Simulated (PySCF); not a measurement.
**C₄H₅BrCl (SMILES [CH2][C@H](Cl)C(=C)Br) (doublet): density, localisation and related maps**

Input

```
{"job": {"kind": "epr", "basis": "pcH-1"}, "charge": 0, "multiplicity": 2}
C     -1.710055    -0.001802    -0.533028
C     -0.496801    -0.483072     0.000941
Cl    -0.908097    -0.913041     1.916483
C      0.663181     0.426886     0.114908
C      1.918089     0.066924    -0.104152
Br     0.276517     2.216863     0.635201
H     -2.465240    -0.690417    -0.862274
H     -1.968908     1.039825    -0.467917
H     -0.201157    -1.476560    -0.329194
H      2.735934     0.758925    -0.006436
H      2.161962    -0.941861    -0.390495
```

Run with:

```sh
OMP_NUM_THREADS=1 python probes_run.py task.json out
```

Geometry: GFN2-xTB.

The calculation used UKS B3LYP, def2-TZVP-core on Br, pcH-1 on C Cl H, non-relativistic, mean-field spin-orbit, GIAO (PySCF).

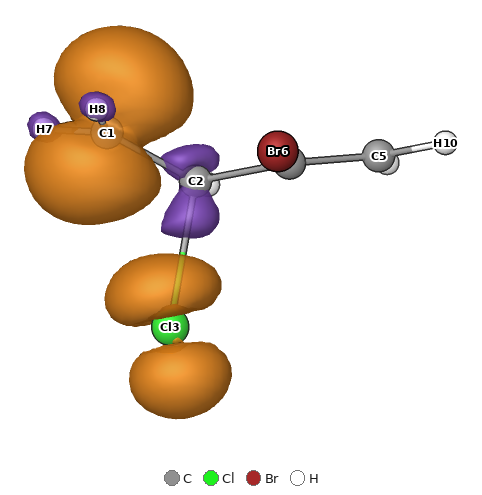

Figure 1. Isosurfaces of the spin density at +0.03 (orange) and −0.03 e/Å³ (purple), seen from one side.

### Describe the spin distribution.

The unpaired spin (1 electron) lies mostly on C1 (about 0.6) and Cl3 (about 0.2), in electrons by Hirshfeld's partition.

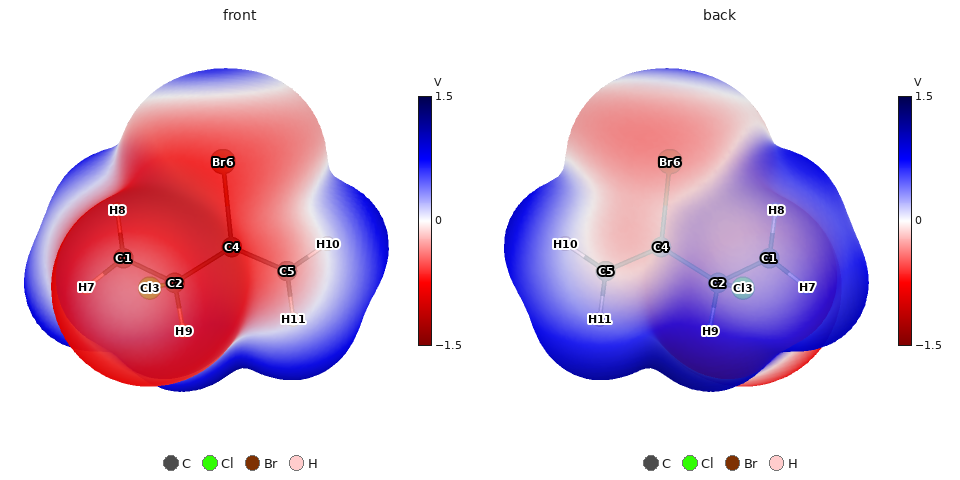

Figure 2. The electrostatic potential painted on the density surface at 0.001 e/bohr³, seen from the front and from behind; the colour scale runs from red (negative) to blue (positive).

### Where is the surface potential most negative and most positive?

The most negative region (about −1.0 V) lies over Cl3, the most positive (about +1.2 V) over H9 and H11. Br6 shows a σ-hole: about +0.6 V at the tip opposite its bond, against about −0.3 V on its flanks.

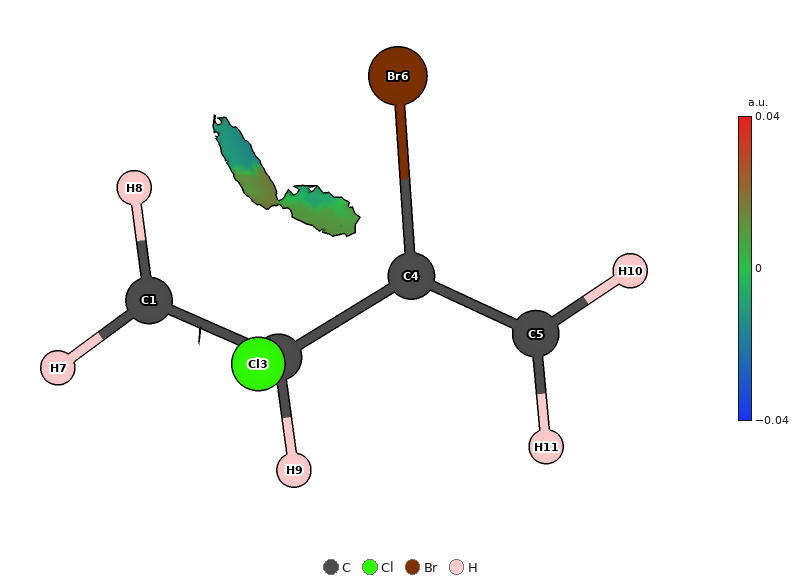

Figure 3. Non-covalent interaction (NCI) plot: the surface where the reduced density gradient is 0.5, for densities under 0.05 a.u., coloured by sign(λ₂)ρ; seen across its widest extent.

### Which non-covalent interactions does the plot reveal?

- Between H8 and C1 on one side and Br6 on the other: a weak contact, attractive (blue-green) on one side and crowded (olive to red) on the other
- Between Cl3 and C2 on one side and Br6 and C4 on the other: a weak contact (green)

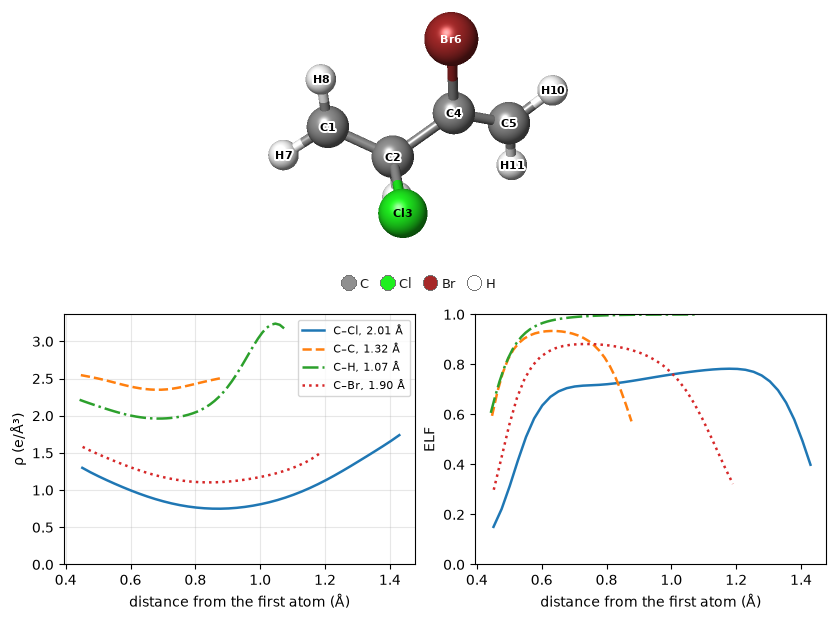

Figure 4. Electron density and electron localisation function along straight lines between neighbouring atoms. The curves leave out the atomic cores. The structure is drawn too.

### Compare the contacts.

C–Cl (2.01 Å): ρ is about 0.81 e/Å³ halfway; the ELF peaks at about 0.80 between the atoms: a shared electron pair.
C–C (1.32 Å): the density is about 2.4 e/Å³ at the midpoint; the ELF peaks at about 0.95 between the atoms: a short, multiple covalent bond.
C–H (1.07 Å): the density is about 2.1 e/Å³ at the midpoint; the ELF climbs to about 1 towards the hydrogen, as it does in any bond to H; an ordinary covalent bond to hydrogen.
C–Br (1.90 Å): the density is about 1.1 e/Å³ at the midpoint; the ELF peaks at about 0.90 between the atoms (a shared electron pair).

The PySCF run behind this (11 atoms in its input) took 2.6 min on one thread of Arm Neoverse V2, with a peak memory of 1.1 GiB. The host was shared with other jobs.
